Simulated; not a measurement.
**Run report: Ga32AuP32, geometry relaxation (part 1 of 3)**

System: Ga32AuP32 (defect cell, 65 atoms in the cell).
Method: DFT, PBEsol, PAW, plane waves.

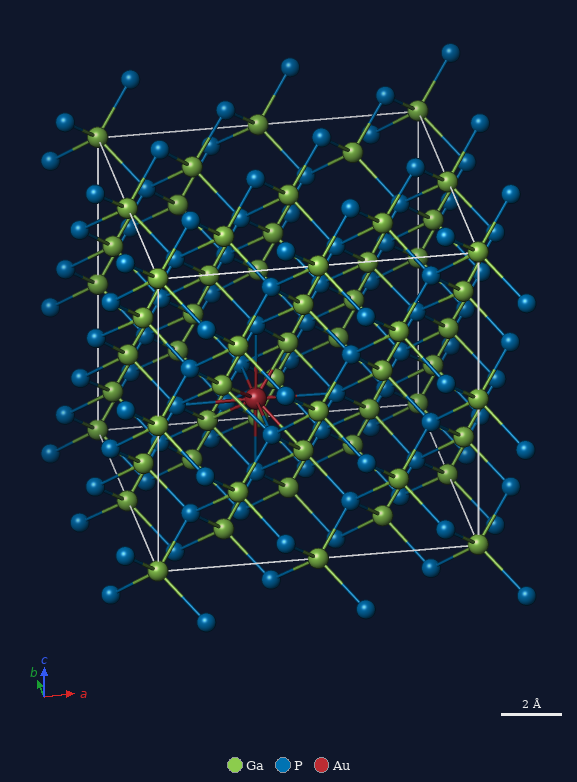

**Figure 1.** The structure as given in the input (ball-and-stick view of the cell of the calculation, seen at an oblique angle; bonded neighbours outside the cell are drawn too). An atom can appear more than once, as a periodic image. Near neighbours in the periodic cell (some may lie outside the picture): Ga has 4 P at 2.30 to 2.42 Å; Ga has 1 Au at 2.31 to 2.38 Å and 4 P at 2.26 to 2.44 Å; P has 4 Ga at 2.30 to 2.42 Å; P has 1 Au at 2.71 to 2.76 Å and 4 Ga at 2.26 to 2.44 Å; Au has 4 Ga at 2.31 to 2.38 Å and 6 P at 2.71 to 2.76 Å.

**Summary**

| quantity | value |
| --- | --- |
| outcome | converged |
| electrons treated | 595 |
| free energy | −156493.4275 eV |
| Fermi energy | 8.724 eV |
| net moment of the cell | 0.99 μB |
| largest force (length of the vector) at the end | 0.024 eV/Å |
| hardware | 1 × NVIDIA H100 80GB HBM3, 4 threads of AMD EPYC, 45 GiB of memory available, shared host |
| wall time | 27 s (CPU time 47 s) |
| peak memory | 1.6 GiB |

**Notes**

Spin–orbit coupling is left out, which matters for Au. The k-point mesh is coarse for a cell of this size, so the results may not be converged.

**Input file**
```yaml
crystal:
  lattice:
    - [10.876976, 0.000000, 0.000000]
    - [0.000000, 10.876976, 0.000000]
    - [0.000000, 0.000000, 10.876976]
  atoms:
    - { symbol: Ga, position: [0.999069, 0.999869, 0.002338] }
    - { symbol: Ga, position: [0.999589, 0.000886, 0.499160] }
    - { symbol: Ga, position: [0.996983, 0.496900, 0.002438] }
    - { symbol: Ga, position: [0.999625, 0.497837, 0.501195] }
    - { symbol: Ga, position: [0.500229, 0.002037, 0.998877] }
    - { symbol: Ga, position: [0.500583, 0.002562, 0.502291] }
    - { symbol: Ga, position: [0.501171, 0.500848, 0.000397] }
    - { symbol: Ga, position: [0.498970, 0.497307, 0.498268], spin: 0.091 }
    - { symbol: Ga, position: [0.251662, 0.250065, 0.002706] }
    - { symbol: Ga, position: [0.246546, 0.251527, 0.493738], spin: 0.091 }
    - { symbol: Ga, position: [0.247043, 0.748376, 0.000198] }
    - { symbol: Ga, position: [0.249821, 0.748308, 0.497207] }
    - { symbol: Ga, position: [0.748349, 0.251779, 0.001952] }
    - { symbol: Ga, position: [0.747159, 0.251849, 0.498732] }
    - { symbol: Ga, position: [0.749334, 0.753067, 0.001426] }
    - { symbol: Ga, position: [0.752392, 0.750863, 0.498433] }
    - { symbol: Ga, position: [0.249363, 0.998335, 0.250571] }
    - { symbol: Ga, position: [0.249566, 0.999431, 0.748765] }
    - { symbol: Ga, position: [0.248626, 0.502811, 0.251959], spin: 0.091 }
    - { symbol: Ga, position: [0.252345, 0.498055, 0.749197] }
    - { symbol: Ga, position: [0.750225, 0.997597, 0.250592] }
    - { symbol: Ga, position: [0.752212, 0.003719, 0.751240] }
    - { symbol: Ga, position: [0.752787, 0.497559, 0.247124] }
    - { symbol: Ga, position: [0.749210, 0.500906, 0.748012] }
    - { symbol: Ga, position: [0.001238, 0.251314, 0.248547] }
    - { symbol: Ga, position: [0.000304, 0.252491, 0.745973] }
    - { symbol: Ga, position: [0.999410, 0.750050, 0.253280] }
    - { symbol: Ga, position: [0.999349, 0.746651, 0.751869] }
    - { symbol: Ga, position: [0.500208, 0.249100, 0.248995], spin: 0.091 }
    - { symbol: Ga, position: [0.499718, 0.247951, 0.748482] }
    - { symbol: Ga, position: [0.504431, 0.750386, 0.252680] }
    - { symbol: Ga, position: [0.500099, 0.752091, 0.748919] }
    - { symbol: P, position: [0.125111, 0.127102, 0.126908] }
    - { symbol: P, position: [0.122094, 0.123523, 0.623063] }
    - { symbol: P, position: [0.123154, 0.628592, 0.127559] }
    - { symbol: P, position: [0.125741, 0.623277, 0.621479] }
    - { symbol: P, position: [0.623300, 0.122594, 0.125498] }
    - { symbol: P, position: [0.625672, 0.123736, 0.625530] }
    - { symbol: P, position: [0.627056, 0.622748, 0.126334] }
    - { symbol: P, position: [0.623654, 0.623335, 0.627084] }
    - { symbol: P, position: [0.375323, 0.378234, 0.125140], spin: 0.091 }
    - { symbol: P, position: [0.376752, 0.375443, 0.627687], spin: 0.091 }
    - { symbol: P, position: [0.374932, 0.873942, 0.121132] }
    - { symbol: P, position: [0.374606, 0.876537, 0.625942] }
    - { symbol: P, position: [0.873680, 0.372552, 0.121882] }
    - { symbol: P, position: [0.877121, 0.378259, 0.626330] }
    - { symbol: P, position: [0.873978, 0.875421, 0.124595] }
    - { symbol: P, position: [0.874860, 0.873208, 0.623224] }
    - { symbol: P, position: [0.377360, 0.121312, 0.374626], spin: 0.091 }
    - { symbol: P, position: [0.376464, 0.127704, 0.876788] }
    - { symbol: P, position: [0.375613, 0.627978, 0.372640], spin: 0.091 }
    - { symbol: P, position: [0.374763, 0.625138, 0.872235] }
    - { symbol: P, position: [0.873865, 0.120532, 0.373587] }
    - { symbol: P, position: [0.875415, 0.125662, 0.871684] }
    - { symbol: P, position: [0.873795, 0.619868, 0.373615] }
    - { symbol: P, position: [0.872554, 0.625012, 0.877444] }
    - { symbol: P, position: [0.126000, 0.373025, 0.376265], spin: 0.091 }
    - { symbol: P, position: [0.123132, 0.376600, 0.875662] }
    - { symbol: P, position: [0.123269, 0.873247, 0.374826] }
    - { symbol: P, position: [0.126615, 0.873164, 0.875742] }
    - { symbol: P, position: [0.625790, 0.376524, 0.371398], spin: 0.091 }
    - { symbol: P, position: [0.624464, 0.374480, 0.874784] }
    - { symbol: P, position: [0.627201, 0.875226, 0.373220] }
    - { symbol: P, position: [0.625000, 0.874957, 0.874337] }
    - { symbol: Au, position: [0.374785, 0.374368, 0.376872], spin: 0.091 }
  symmetry: { detect: false }
kpoints:
  mp_grid: { grid: [1, 1, 1], shift: [0.25, 0.25, 0.25] }
hamiltonian:
  xc: pbesol
magnetization:
  spin_polarized: true
scf:
  occupations: { method: fermi_dirac, width: 0.01 }
relax:
  f_tol: 0.03
  max_steps: 80
  escape_saddle: false
  adjacent_minimum: "off"
output:
  forces: true
  eigenvalues: true
  populations: true
  write_density: true
  write_potential: true
  elf: true
  volumetric_format: npy
```

Launch command:
```bash
dft run in.yaml --threads 4 --pin off --max-ram 42750MiB --runs-dir r --events-out ev --progress --plain --backend cuda --devices 0, --max-vram 37GiB
```

**Output**
```
Pseudopotentials: kind: paw
Functional definition: PBEsol
  exchange = pbesol_x
  correlation = pbesol_c
Crystal: 65 atoms, lattice volume = 1286.840 Å³
Basis set: ecut = 420 eV, 25269 PW (Γ), exchange–correlation on 150×150×150 points (8 copies of the dense FFT grid, shifted against one another)
Bands: 364, of which v1, the nominal top of the filled ones, is band 298 counted from 1 (297 counted from 0)
Symmetry: 1 space group operations
k-points: 1
Non-local potential: Ga, projectors of the file, l = 0: 2, l = 1: 2, l = 2: 3, l = 3: 1
Non-local potential: P, projectors of the file, l = 0: 2, l = 1: 2, l = 2: 2
Non-local potential: Au, projectors of the file, l = 0: 3, l = 1: 2, l = 2: 2, l = 3: 1
PAW form: soft (Blöchl's): semilocal exchange-correlation on the pseudo side does not see the compensation charge
PAW frozen core: Ga, regenerated for the run's functional, and the local potential with it (the file was generated under x = pbe(κ = 0.804, μ = 0.2195149727645171), c = pbe(β = 0.06672455060314922))
PAW frozen core: P, regenerated for the run's functional, and the local potential with it (the file was generated under x = pbe(κ = 0.804, μ = 0.2195149727645171), c = pbe(β = 0.06672455060314922))
PAW frozen core: Au, regenerated for the run's functional, and the local potential with it (the file was generated under x = pbe(κ = 0.804, μ = 0.2195149727645171), c = pbe(β = 0.06672455060314922))
PAW one-centre angular grid: Ga, 590 points (default); XC on 64 Gauss nodes
PAW one-centre angular grid: P, 110 points (default); XC on 64 Gauss nodes
PAW one-centre angular grid: Au, 590 points (default); XC on 64 Gauss nodes
Initial density: superposition of atomic densities (chi_scale 0.1, normalization cell, long waves kept (reshape's long-wave potential 0.33 eV rms))
Starting moments: Σ|m| = 1.001 μB on 11 of 65 sites
Initial wavefunctions: pseudopotential atomic-orbital guess
Functional: x = pbesol(κ = 0.804, μ = 0.12345679012345678), c = pbesol(β = 0.046)
SCF iter   1: F=—  HF=-156516.862542 eV  |F-HF|=—  |Δ(HF+E_count)|=         —  Δρ=4.64e-2 (↑4.64e-2 ↓4.57e-2)  dr2=3.32e2  dr2_m=7.47e-2  M=0.289 μB ∫|m|=0.318 μB  β_m=0.30  ethr=3.10e-3  ⟨swp⟩=8.0  Hψ=2938  notcnv=0
preconditioner: auto → Resta (q_TF=auto, 2.399 Å⁻¹)  ε∞=4.5  [insulator: Δε(μ)=0.034 eV  Ē_g=13.362 eV  σ=0.010 eV  W_gap=0.53  n_scr=304 (ndim 8)  ℏωp=25.1 eV  f_vac=0.000  D(μ)=79.15/eV (n_scr^D=798)  ε∞_Penn≈4.5]
spin=Collinear: Resta preconditioning applied to the charge; magnetization (m = ρ↑ − ρ↓) channel mixes plain (no charge-response kernel on spin).
SCF iter   2: F=—  HF=-156496.665197 eV  |F-HF|=—  |Δ(HF+E_count)|=    2.02e1  Δρ=1.92e-2 (↑1.88e-2 ↓1.92e-2)  dr2=2.07e1  dr2_m=3.42e-2  M=0.562 μB ∫|m|=0.575 μB  β_m=0.30  ethr=3.10e-3  ⟨swp⟩=5.0  Hψ=1706  notcnv=0  defer=112
SCF iter   3: F=—  HF=-156493.715317 eV  |F-HF|=—  |Δ(HF+E_count)|=    2.95e0  Δρ=1.35e-2 (↑1.32e-2 ↓1.35e-2)  dr2=8.97e0  dr2_m=1.74e-2  M=0.627 μB ∫|m|=0.642 μB  β_m=0.30  ethr=3.10e-3  ⟨swp⟩=2.0  Hψ=1442  notcnv=0  defer=124
SCF iter   4: F=—  HF=-156492.104136 eV  |F-HF|=—  |Δ(HF+E_count)|=    1.61e0  Δρ=5.34e-3 (↑5.34e-3 ↓5.13e-3)  dr2=2.08e0  dr2_m=9.32e-3  M=0.644 μB ∫|m|=0.661 μB  β_m=0.30  ethr=1.51e-3  ⟨swp⟩=4.0  Hψ=1453  notcnv=0  defer=124
SCF iter   5: F=—  HF=-156491.732843 eV  |F-HF|=—  |Δ(HF+E_count)|=   3.71e-1  Δρ=1.56e-3 (↑1.43e-3 ↓1.56e-3)  dr2=1.54e-1  dr2_m=4.94e-3  M=0.734 μB ∫|m|=0.760 μB  β_m=0.30  ethr=3.50e-4  ⟨swp⟩=3.5  Hψ=1410  notcnv=0  defer=124
SCF iter   6: F=—  HF=-156491.734566 eV  |F-HF|=—  |Δ(HF+E_count)|=   1.72e-3  Δρ=1.15e-3 (↑1.14e-3 ↓1.15e-3)  dr2=9.51e-2  dr2_m=2.67e-3  M=0.794 μB ∫|m|=0.820 μB  β_m=0.30  ethr=2.58e-5  ⟨swp⟩=2.5  Hψ=880  notcnv=0  defer=124
SCF iter   7: F=—  HF=-156491.731703 eV  |F-HF|=—  |Δ(HF+E_count)|=   2.86e-3  Δρ=4.88e-4 (↑4.83e-4 ↓4.88e-4)  dr2=4.80e-3  dr2_m=1.55e-3  M=0.840 μB ∫|m|=0.870 μB  β_m=0.30  ethr=1.60e-5  ⟨swp⟩=3.0  Hψ=1217  notcnv=0  defer=124
SCF iter   8: F=—  HF=-156491.734012 eV  |F-HF|=—  |Δ(HF+E_count)|=   2.31e-3  Δρ=3.56e-4 (↑3.56e-4 ↓3.37e-4)  dr2=2.99e-3  dr2_m=9.33e-4  M=0.874 μB ∫|m|=0.910 μB  β_m=0.30  ethr=8.07e-7  ⟨swp⟩=3.0  Hψ=1344  notcnv=0  defer=124
SCF iter   9: F=—  HF=-156491.734447 eV  |F-HF|=—  |Δ(HF+E_count)|=   4.35e-4  Δρ=2.40e-4 (↑2.40e-4 ↓2.20e-4)  dr2=1.42e-4  dr2_m=5.79e-4  M=0.899 μB ∫|m|=0.941 μB  β_m=0.30  ethr=5.03e-7  ⟨swp⟩=2.0  Hψ=1200  notcnv=0  defer=124
Mixer restart at iter 9: flushing history
spin-set hold released at iteration 9 (site moments contracting): the magnetisation degrees of freedom join the quasi-Newton model from the next iteration; the mixer history was flushed
SCF iter  10: F=—  HF=-156491.734877 eV  |F-HF|=—  |Δ(HF+E_count)|=   4.30e-4  Δρ=1.87e-4 (↑1.87e-4 ↓1.72e-4)  dr2=5.39e-5  dr2_m=3.61e-4  M=0.917 μB ∫|m|=0.963 μB  β_m=0.65  ethr=2.39e-8  ⟨swp⟩=3.0  Hψ=1204  notcnv=0  defer=124
SCF iter  11: F=—  HF=-156491.735720 eV  |F-HF|=—  |Δ(HF+E_count)|=   8.43e-4  Δρ=3.53e-5 (↑3.53e-5 ↓3.24e-5)  dr2=1.18e-5  dr2_m=1.06e-5  M=0.958 μB ∫|m|=1.022 μB  β_m=0.63  ethr=3.78e-9  ⟨swp⟩=23.5  Hψ=9208  notcnv=0
SCF iter  12: F=—  HF=-156491.735743 eV  |F-HF|=—  |Δ(HF+E_count)|=   2.30e-5  Δρ=1.31e-5 (↑1.28e-5 ↓1.31e-5)  dr2=1.16e-6  dr2_m=1.63e-6  M=0.962 μB ∫|m|=1.030 μB  β_m=0.68  ethr=1.98e-9  ⟨swp⟩=13.5  Hψ=6676  notcnv=0
SCF iter  13: F=—  HF=-156491.735746 eV  |F-HF|=—  |Δ(HF+E_count)|=   2.98e-6  Δρ=5.43e-6 (↑5.18e-6 ↓5.43e-6)  dr2=3.12e-7  dr2_m=2.79e-7  M=0.963 μB ∫|m|=1.032 μB  β_m=0.71  ethr=1.96e-10  ⟨swp⟩=10.5  Hψ=5621  notcnv=0
SCF iter  14: F=-156491.735747 eV  HF=-156491.735747 eV  |F-HF|=4.37e-8  |Δ(HF+E_count)|=   7.75e-7  Δρ=1.37e-6 (↑1.37e-6 ↓1.35e-6)  dr2=3.78e-8  dr2_m=1.71e-8  M=0.964 μB ∫|m|=1.033 μB  ethr=5.25e-11  ⟨swp⟩=11.0  Hψ=5486  notcnv=0
SCF 1 converged in 14 iterations: F = -156491.735747 eV  dr2 = 3.78e-8
  greatest PAW one-centre occupation: 1.001 electrons in one spin orbital (limit 2), on the Au atom at site 64 (counted from 0), in its partial waves of l = 0
relax step   1: F+E_penalty+E_count = -156491.73574704 eV  Δ(F+E_penalty+E_count) = +0.000e0 eV  max|allowed force component| = 2.511e0 eV/Å  Δτ_max = 0.0000 Å  (14 SCF iters, dr2 threshold 2.25e-5 eV, accepted)
Initial density: handed on by an earlier stage of this run
Starting moments: Σ|m| = 1.001 μB on 11 of 65 sites; this step starts from the density that it was given
Initial wavefunctions: those handed on with the density
iter 1 solved again at ethr=4.18e-5 eV; its pass at ethr=3.10e-3 eV (dr2=2.49e-1 eV) is discarded
SCF iter   1: F=—  HF=-156493.197493 eV  |F-HF|=—  |Δ(HF+E_count)|=         —  Δρ=3.86e-3 (↑2.83e-3 ↓3.86e-3)  dr2=2.51e-1  dr2_m=1.08e-2  M=0.966 μB ∫|m|=1.037 μB  β_m=0.30  ethr=4.18e-5  ⟨swp⟩=2.0  Hψ=2518  notcnv=0  defer=124
preconditioner: auto → Resta (q_TF=auto, 2.399 Å⁻¹)  ε∞=4.3  [insulator: Δε(μ)=0.081 eV  Ē_g=13.791 eV  σ=0.010 eV  W_gap=0.97  n_scr=304 (ndim 8)  ℏωp=25.1 eV  f_vac=0.004  D(μ)=3.32/eV (n_scr^D=6)  ε∞_Penn≈4.3]
spin=Collinear: Resta preconditioning applied to the charge; magnetization (m = ρ↑ − ρ↓) channel mixes plain (no charge-response kernel on spin).
SCF iter   2: F=—  HF=-156493.174326 eV  |F-HF|=—  |Δ(HF+E_count)|=   2.32e-2  Δρ=2.73e-3 (↑2.02e-3 ↓2.73e-3)  dr2=1.24e-1  dr2_m=5.37e-3  M=0.967 μB ∫|m|=1.038 μB  β_m=0.65  ethr=4.18e-5  ⟨swp⟩=2.0  Hψ=612  notcnv=0  defer=124
SCF iter   3: F=—  HF=-156493.157535 eV  |F-HF|=—  |Δ(HF+E_count)|=   1.68e-2  Δρ=2.17e-4 (↑2.17e-4 ↓2.17e-4)  dr2=2.37e-3  dr2_m=1.33e-5  M=0.969 μB ∫|m|=1.041 μB  β_m=0.70  ethr=2.08e-5  ⟨swp⟩=3.0  Hψ=1208  notcnv=0  defer=124
relax step   2: F+E_penalty+E_count = -156493.15626758 eV  Δ(F+E_penalty+E_count) = -1.421e0 eV  max|allowed force component| = 7.250e-1 eV/Å  Δτ_max = 0.1480 Å  (5 SCF iters, dr2 threshold 1.00e-4 eV, accepted)
preconditioner: auto → Resta (q_TF=auto, 2.399 Å⁻¹)  ε∞=4.3  [insulator: Δε(μ)=0.082 eV  Ē_g=13.785 eV  σ=0.010 eV  W_gap=0.97  n_scr=304 (ndim 8)  ℏωp=25.1 eV  f_vac=0.004  D(μ)=3.14/eV (n_scr^D=6)  ε∞_Penn≈4.3]
spin=Collinear: Resta preconditioning applied to the charge; magnetization (m = ρ↑ − ρ↓) channel mixes plain (no charge-response kernel on spin).
relax step   3: F+E_penalty+E_count = -156493.27512785 eV  Δ(F+E_penalty+E_count) = -1.189e-1 eV  max|allowed force component| = 1.395e-1 eV/Å  Δτ_max = 0.0578 Å  (5 SCF iters, dr2 threshold 3.28e-5 eV, accepted)
preconditioner: auto → Resta (q_TF=auto, 2.399 Å⁻¹)  ε∞=4.3  [insulator: Δε(μ)=0.082 eV  Ē_g=13.778 eV  σ=0.010 eV  W_gap=0.97  n_scr=304 (ndim 8)  ℏωp=25.1 eV  f_vac=0.004  D(μ)=3.18/eV (n_scr^D=6)  ε∞_Penn≈4.3]
spin=Collinear: Resta preconditioning applied to the charge; magnetization (m = ρ↑ − ρ↓) channel mixes plain (no charge-response kernel on spin).
relax step   4: F+E_penalty+E_count = -156493.28245772 eV  Δ(F+E_penalty+E_count) = -7.330e-3 eV  max|allowed force component| = 4.151e-2 eV/Å  Δτ_max = 0.0227 Å  (5 SCF iters, dr2 threshold 1.22e-6 eV, accepted)
spin=Collinear: Resta preconditioning applied to the charge; magnetization (m = ρ↑ − ρ↓) channel mixes plain (no charge-response kernel on spin).
```
